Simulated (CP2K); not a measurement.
**C2H6Cl2Si (dichlorodimethylsilane): revPBE-D3(BJ)/TZV2P-MOLOPT-PBE-GTH (core potential)**

What is the energy change on altering one bond length of C2H6Cl2Si (dichlorodimethylsilane) at revPBE-D3(BJ)/TZV2P-MOLOPT-PBE-GTH (core potential)? 

The calculation is run with CP2K 2026.2.

## Step 1: The structure to begin with

The species is C2H6Cl2Si (11 atoms), meant as a singlet with charge 0. SMILES: `C[Si](C)(Cl)Cl`. The shape is that of a PBE0-D4/def2-TZVP optimisation.

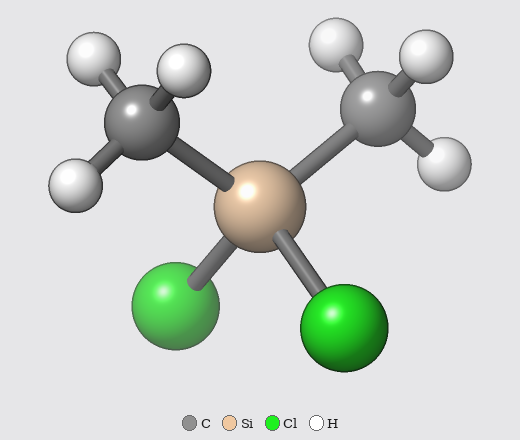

The structure, seen from a chosen angle (carbon grey, silicon light orange, chlorine green, hydrogen white).

## Step 2: The energy at revPBE-D3(BJ)/TZV2P-MOLOPT-PBE-GTH (core potential)

molecule.xyz reads:

```xyz
11

C     -1.474780     0.260330     0.569630
Si     0.049440     0.400780    -0.470390
C      1.413930    -0.753620     0.009340
Cl    -0.457830     0.039560    -2.432040
Cl     0.750400     2.332220    -0.351670
H     -1.240880     0.476080     1.614990
H     -2.234960     0.966850     0.231850
H     -1.886320    -0.749770     0.503510
H      1.724400    -0.565080     1.039920
H      2.278000    -0.616910    -0.643230
H      1.078600    -1.790430    -0.071900
```

qs.inp reads:

```
&FORCE_EVAL
 METHOD Quickstep
 &DFT
  BASIS_SET_FILE_NAME BASIS_MOLOPT_UZH
  POTENTIAL_FILE_NAME POTENTIAL_UZH
  CHARGE 0
  MULTIPLICITY 1
  &QS
   METHOD GPW
   EPS_DEFAULT 1.0E-10
  &END QS
  &MGRID
   CUTOFF 400
   REL_CUTOFF 50
   NGRIDS 4
  &END MGRID
  &POISSON
   PERIODIC NONE
   POISSON_SOLVER MULTIPOLE
  &END POISSON
  &SCF
   SCF_GUESS ATOMIC
   EPS_SCF 1.0E-06
   MAX_SCF 80
   ADDED_MOS 10
   &DIAGONALIZATION
    ALGORITHM STANDARD
   &END DIAGONALIZATION
   &MIXING
    METHOD BROYDEN_MIXING
    ALPHA 0.3
    NBUFFER 8
   &END MIXING
  &END SCF
  &XC
   &XC_FUNCTIONAL
    &PBE
     PARAMETRIZATION REVPBE
    &END PBE
   &END XC_FUNCTIONAL
   &VDW_POTENTIAL
    POTENTIAL_TYPE PAIR_POTENTIAL
    &PAIR_POTENTIAL
     TYPE DFTD3(BJ)
     PARAMETER_FILE_NAME dftd3.dat
     REFERENCE_FUNCTIONAL revPBE
     R_CUTOFF 15
    &END PAIR_POTENTIAL
   &END VDW_POTENTIAL
  &END XC
  &PRINT
   &MOMENTS
    PERIODIC F
    REFERENCE COM
    MAX_MOMENT 1
   &END MOMENTS
   &MO ON
    ENERGIES T
    OCCUPATION_NUMBERS T
    NDIGITS 6
    &EACH
     QS_SCF 0
    &END EACH
    ADD_LAST NUMERIC
   &END MO
   &HIRSHFELD OFF
   &END HIRSHFELD
  &END PRINT
 &END DFT
 &SUBSYS
  &CELL
   ABC [angstrom] 11.5 11.1 11
   PERIODIC NONE
  &END CELL
  &TOPOLOGY
   COORD_FILE_NAME molecule.xyz
   COORD_FILE_FORMAT XYZ
   &CENTER_COORDINATES
   &END CENTER_COORDINATES
  &END TOPOLOGY
  &KIND C
   BASIS_SET TZV2P-MOLOPT-PBE-GTH-q4
   POTENTIAL GTH-PBE-q4
  &END KIND
  &KIND Si
   BASIS_SET TZV2P-MOLOPT-PBE-GTH-q4
   POTENTIAL GTH-PBE-q4
  &END KIND
  &KIND Cl
   BASIS_SET TZV2P-MOLOPT-PBE-GTH-q7
   POTENTIAL GTH-PBE-q7
  &END KIND
  &KIND H
   BASIS_SET TZV2P-MOLOPT-PBE-GTH-q1
   POTENTIAL GTH-PBE-q1
  &END KIND
 &END SUBSYS
&END FORCE_EVAL

&GLOBAL
 PROJECT qs
 RUN_TYPE ENERGY
 PRINT_LEVEL MEDIUM
&END GLOBAL
```

Launch:

```bash
$ OMP_NUM_THREADS=1 cp2k.psmp -i qs.inp > qs.out 2>&1
```

The log of the run:

```text
CP2K| version string:                                       CP2K version 2026.2
[...]
 GLOBAL| Method name                                                        CP2K
[...]
 GLOBAL| Run type                                                         ENERGY
[...]
 DFT| Spin restricted Kohn-Sham (RKS) calculation                            RKS
 DFT| Multiplicity                                                             1
[...]
 DFT| Charge                                                                   0
[...]
 FUNCTIONAL| PBE:
[...]
 QS| Method:                                                                 GPW
[...]
 QS| Density cutoff [a.u.]:                                                200.0
[...]
 QS| Relative density cutoff [a.u.]:                                        25.0
[...]
                             - Atoms:                                         11
[...]
                             - Spherical basis functions:                    229
[...]
 Number of electrons:                                                         32
[...]
     1 NoMix/Diag. 0.30E+00    3.5     0.79068170       -48.5695572755 -4.86E+01
[...]
    23 Broy./Diag. 0.30E+00    4.1     0.00000090       -49.0621153590  2.52E-06
  *** SCF run converged in    23 steps ***
[...]
  Overlap energy of the core charge distribution:               0.00000181908527
  Self energy of the core charge distribution:               -112.76300233753409
  Core Hamiltonian energy:                                     29.17431600160453
  Hartree energy:                                              47.39195623486809
  Exchange-correlation energy:                                -12.83837231217117
  Dispersion energy:                                           -0.02701476483791
  Total energy:                                               -49.06211535898530
[...]
                     Mulliken Population Analysis
 #  Atom  Element  Kind  Atomic population                           Net charge
       1     C        1          4.083154                             -0.083154
       2     Si       2          3.288930                              0.711070
       3     C        1          4.082497                             -0.082497
       4     Cl       3          7.309035                             -0.309035
       5     Cl       3          7.308863                             -0.308863
       6     H        4          0.995050                              0.004950
       7     H        4          0.973143                              0.026857
       8     H        4          0.995266                              0.004734
       9     H        4          0.995285                              0.004715
      10     H        4          0.973258                              0.026742
      11     H        4          0.995518                              0.004482
 # Total charge                             32.000000                  0.000000
[...]
  Dipole moment [Debye]
    X= -0.1911010E+00 Y= -0.1547263E+01 Z=  0.1817811E+01  Total=      2.3947819
 ENERGY| Total FORCE_EVAL ( QS ) energy [hartree]            -49.062115358985295
[...]
```

Run time: 1.7 min. Hardware: 1 thread of Intel Xeon at 2.70GHz, shared host; peak memory 1.9 GiB.

## Step 3: The distorted shape

mol.inp reads:

```
&GLOBAL
  PROJECT_NAME mol
  RUN_TYPE ENERGY
  PRINT_LEVEL MEDIUM
&END GLOBAL

&FORCE_EVAL
  METHOD Quickstep
  &DFT
    BASIS_SET_FILE_NAME BASIS_MOLOPT_UZH
    POTENTIAL_FILE_NAME POTENTIAL_UZH
    &QS
      METHOD GPW
      EPS_DEFAULT 1.0E-10
    &END QS
    ! plane-wave cutoff in Ry
    &MGRID
      CUTOFF 400
      REL_CUTOFF 50
      NGRIDS 4
    &END MGRID
    &POISSON
      PERIODIC NONE
      POISSON_SOLVER MULTIPOLE
    &END POISSON
    &SCF
      SCF_GUESS ATOMIC
      EPS_SCF 1.0E-06
      MAX_SCF 40
      &OT
        MINIMIZER DIIS
        PRECONDITIONER FULL_SINGLE_INVERSE
      &END OT
      &OUTER_SCF
        EPS_SCF 1.0E-06
        MAX_SCF 10
      &END OUTER_SCF
    &END SCF
    &XC
      &XC_FUNCTIONAL
        &PBE
          PARAMETRIZATION REVPBE
        &END PBE
      &END XC_FUNCTIONAL
      &VDW_POTENTIAL
        POTENTIAL_TYPE PAIR_POTENTIAL
        &PAIR_POTENTIAL
          TYPE DFTD3(BJ)
          PARAMETER_FILE_NAME dftd3.dat
          REFERENCE_FUNCTIONAL revPBE
          R_CUTOFF 15
        &END PAIR_POTENTIAL
      &END VDW_POTENTIAL
    &END XC
    &PRINT
      &MOMENTS
        PERIODIC F
        REFERENCE COM
        MAX_MOMENT 1
      &END MOMENTS
      &MO_CUBES
        NLUMO 1
        NHOMO -1
        WRITE_CUBE F
      &END MO_CUBES
      &HIRSHFELD OFF
      &END HIRSHFELD
    &END PRINT
  &END DFT
  &SUBSYS
    &CELL
      ABC 11.5 12.1 11
      PERIODIC NONE
    &END CELL
    &COORD
      C     -1.825262    -0.705394     0.510270
      Si    -0.301042    -0.564944    -0.529750
      C      1.063448    -1.719344    -0.050020
      Cl    -0.808312    -0.926164    -2.491400
      Cl     0.750400     2.332220    -0.351670
      H     -1.591362    -0.489644     1.555630
      H     -2.585442     0.001126     0.172490
      H     -2.236802    -1.715494     0.444150
      H      1.373918    -1.530804     0.980560
      H      1.927518    -1.582634    -0.702590
      H      0.728118    -2.756154    -0.131260
    &END COORD
    &TOPOLOGY
      &CENTER_COORDINATES
      &END CENTER_COORDINATES
    &END TOPOLOGY
    &KIND C
      BASIS_SET TZV2P-MOLOPT-PBE-GTH-q4
      POTENTIAL GTH-PBE-q4
    &END KIND
    &KIND Si
      BASIS_SET TZV2P-MOLOPT-PBE-GTH-q4
      POTENTIAL GTH-PBE-q4
    &END KIND
    &KIND Cl
      BASIS_SET TZV2P-MOLOPT-PBE-GTH-q7
      POTENTIAL GTH-PBE-q7
    &END KIND
    &KIND H
      BASIS_SET TZV2P-MOLOPT-PBE-GTH-q1
      POTENTIAL GTH-PBE-q1
    &END KIND
  &END SUBSYS
&END FORCE_EVAL
```

Launch:

```bash
$ OMP_NUM_THREADS=1 cp2k.psmp -i mol.inp > mol.out 2>&1
```

The log of the run:

```text
CP2K| version string:                                       CP2K version 2026.2
[...]
 GLOBAL| Method name                                                        CP2K
[...]
 GLOBAL| Run type                                                         ENERGY
[...]
 DFT| Spin restricted Kohn-Sham (RKS) calculation                            RKS
 DFT| Multiplicity                                                             1
[...]
 DFT| Charge                                                                   0
[...]
 FUNCTIONAL| PBE:
[...]
 QS| Method:                                                                 GPW
[...]
 QS| Density cutoff [a.u.]:                                                200.0
[...]
 QS| Relative density cutoff [a.u.]:                                        25.0
[...]
                             - Atoms:                                         11
[...]
                             - Spherical basis functions:                    229
[...]
 Number of electrons:                                                         32
[...]
     1 OT DIIS     0.80E-01    3.3     0.10560596       -45.7048852862 -4.57E+01
[...]
     5 OT DIIS     0.80E-01    4.0     0.00000062       -48.9744337662 -4.16E-10
  *** SCF run converged in     5 steps ***
[...]
  Overlap energy of the core charge distribution:               0.00000181836070
  Self energy of the core charge distribution:               -112.76300233753409
  Core Hamiltonian energy:                                     28.86147578117185
  Hartree energy:                                              47.64963124973267
  Exchange-correlation energy:                                -12.69737833120482
  Dispersion energy:                                           -0.02516194675357
  Total energy:                                               -48.97443376622726
[...]
                     Mulliken Population Analysis
 #  Atom  Element  Kind  Atomic population                           Net charge
       1     C        1          4.060931                             -0.060931
       2     Si       2          3.327654                              0.672346
       3     C        1          4.060834                             -0.060834
       4     Cl       3          7.235985                             -0.235985
       5     Cl       3          7.473938                             -0.473938
       6     H        4          0.980722                              0.019278
       7     H        4          0.959669                              0.040331
       8     H        4          0.979634                              0.020366
       9     H        4          0.980911                              0.019089
      10     H        4          0.959364                              0.040636
      11     H        4          0.980359                              0.019641
 # Total charge                             32.000000                 -0.000000
[...]
  Dipole moment [Debye]
    X= -0.1887304E+01 Y= -0.6161485E+01 Z=  0.1431930E+01  Total=      6.6012299
[...]
 HOMO - LUMO gap [eV] :    1.971439
 ENERGY| Total FORCE_EVAL ( QS ) energy [hartree]            -48.974433766227257
[...]
```

It took 2.9 min on 1 thread of Intel Xeon at 2.70GHz, shared host; peak memory 1.2 GiB.

## Step 4: Results

At revPBE-D3(BJ)/TZV2P-MOLOPT-PBE-GTH (core potential):

| quantity | value |
| --- | --- |
| first shape: total energy | -49.06212 Eh |
| first shape: dipole moment | 2.39 D |
| first shape: HOMO energy | -7.23 eV |
| first shape: LUMO energy | -0.07 eV |
| first shape: HOMO–LUMO gap | 7.17 eV |
| first shape: dispersion energy | -70.93 kJ/mol |
| distorted shape: total energy | -48.97443 Eh |
| distorted shape: dipole moment | 6.60 D |
| distorted shape: HOMO energy | -5.89 eV |
| distorted shape: LUMO energy | -3.92 eV |
| distorted shape: HOMO–LUMO gap | 1.97 eV |
| distorted shape: dispersion energy | -66.06 kJ/mol |
| energy change with the Si2–Cl5 bond stretched from 2.058 to 3.087 Å | 2.386 eV |

What this shows: With the Si2–Cl5 bond stretched from 2.058 to 3.087 Å the energy rises by 2.39 eV (55 kcal/mol). The first shape isn't relaxed at this level, so the change isn't measured from a minimum. A restricted reference can't describe the breaking bond well at this length.
